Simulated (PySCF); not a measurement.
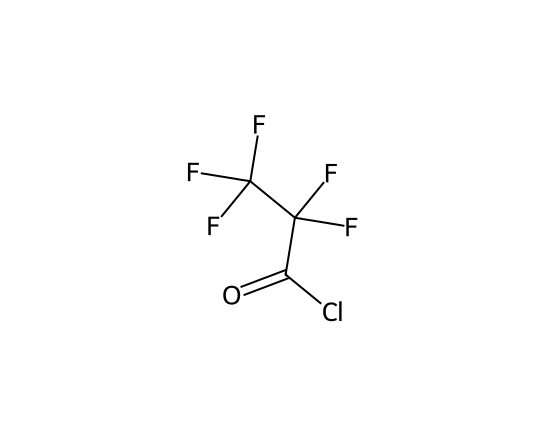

2D structure.

Question: Write the SMILES.

Answer: O=C(Cl)C(F)(F)C(F)(F)F

Question: What is the molecular formula?

Answer: C3ClF5O.

Question: An optimisation with GFN2-xTB gave a structure of which point group?

Answer: C1. Other conformers may differ.

The parts below concern this one geometry. Atoms keep their numbers from picture to picture. The geometry was computed by an optimisation with GFN2-xTB. No frequency run is at hand to confirm it as a minimum.

Geometry

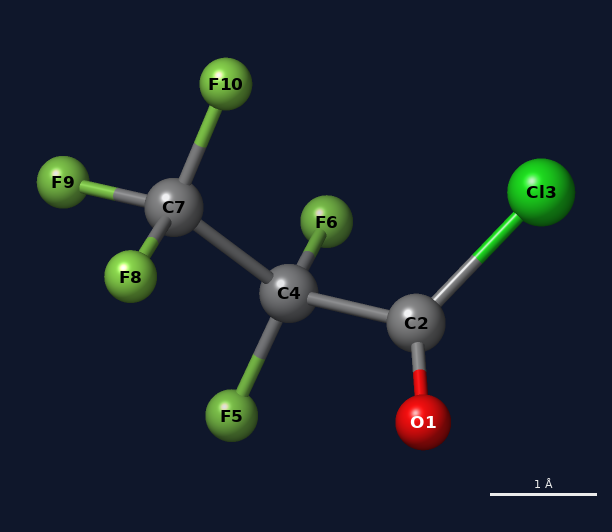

No frequency run is at hand to confirm it as a minimum.

Give these bond angles: O1–C2–Cl3, C2–C4–F5, C2–C4–C7, Cl3–C2–C4, C4–C7–F8, C4–C7–F9, F5–C4–F6, F5–C4–C7, F6–C4–C7, F8–C7–F9, F8–C7–F10, F9–C7–F10.

| angle | degrees |
| --- | --- |
| O1–C2–Cl3 | 124.8 |
| C2–C4–F5 | 109.9 |
| C2–C4–C7 | 110.3 |
| Cl3–C2–C4 | 111.7 |
| C4–C7–F8 | 110.7 |
| C4–C7–F9 | 111.6 |
| F5–C4–F6 | 107.2 |
| F5–C4–C7 | 108.6 |
| F6–C4–C7 | 108.7 |
| F8–C7–F9 | 108.3 |
| F8–C7–F10 | 107.8 |
| F9–C7–F10 | 108.1 |

Spin–spin coupling

No frequency run is at hand to confirm it as a minimum. Properties computed with B3LYP/pcJ-1 indirect spin-spin coupling, non-relativistic, gas phase (PySCF 2.14.0). Isotopes: 13C, 19F, 17O.

Give the spin–spin coupling constants of these pairs, with the number of bonds between them: C4/F6, C2/F6, C4/F8, C4/F10, C4/F9, F5/F6, F8/F10, F9/F10, O1/F6, O1/F5, C2/F9, F6/F8, F6/F9.

| pair | bonds apart | J (Hz) |
| --- | --- | --- |
| C4, F6 | 1 | −337.2 |
| C2, F6 | 2 | 34.2 |
| C4, F8 | 2 | 42.4 |
| C4, F10 | 2 | 42.6 |
| C4, F9 | 2 | 30.4 |
| F5, F6 | 2 | 219.5 |
| F8, F10 | 2 | 73.3 |
| F9, F10 | 2 | 62.7 |
| O1, F6 | 3 | 2.9 |
| O1, F5 | 3 | 3.1 |
| C2, F9 | 3 | 2.8 |
| F6, F8 | 3 | 14.7 |
| F6, F9 | 3 | −18.3 |

Density functionals are unreliable for couplings to fluorine, so those rows may be far off.

Quadrupole coupling

No frequency run is at hand to confirm it as a minimum. Electric field gradients from the ground-state density, B3LYP/pcJ-1 (PySCF 2.14.0), non-relativistic apart from any core potentials.

Give the largest field-gradient component, the quadrupole coupling constant and the asymmetry for 17O at O1 (Q = −25.6 mb), 35Cl at Cl3 (Q = −81.7 mb).

| atom | V_zz (a.u.) | e²qQ/h (MHz) | η |
| --- | --- | --- | --- |
| O1 | −1.702 | 10.24 | 0.59 |
| Cl3 | 3.447 | −66.2 | 0.37 |

Dipole moment

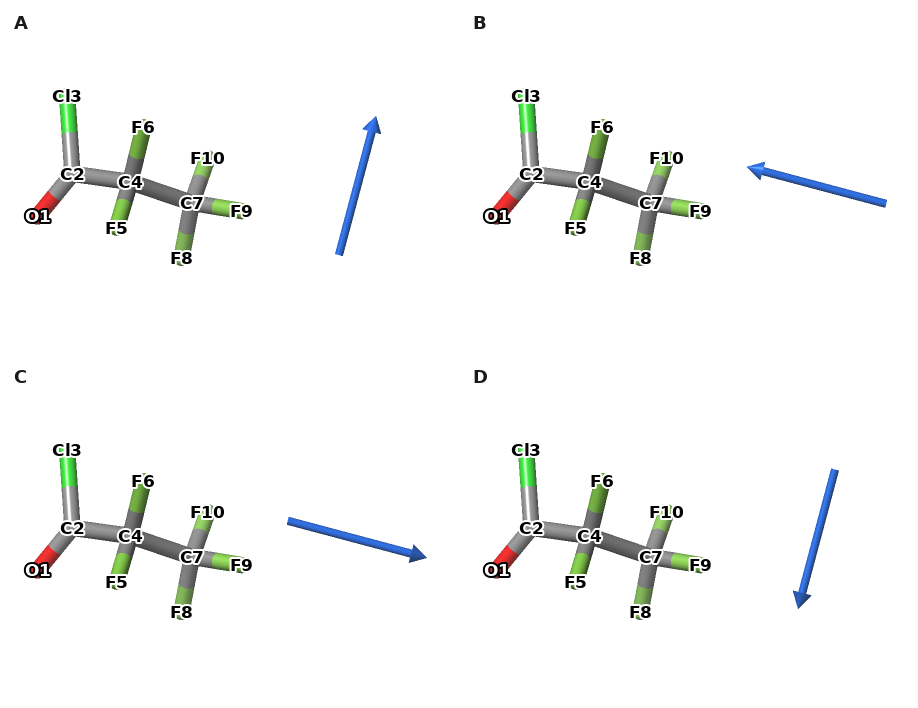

The same molecule four times, each with an arrow. No frequency run is at hand to confirm it as a minimum. Method: B3LYP/pcJ-1, gas phase (PySCF 2.14.0).

Question: Which arrow points along the dipole moment, from the negative to the positive end?

Answer: A. The dipole moment is 1.01 D; it points from the side of O1, F8 to the side of Cl3 (the outermost atoms at the two ends).

Time and hardware: the B3LYP/pcJ-1 indirect spin-spin coupling run behind this (10 atoms in its input) needed 2.8 min (wall time) on one thread (processor not recorded).
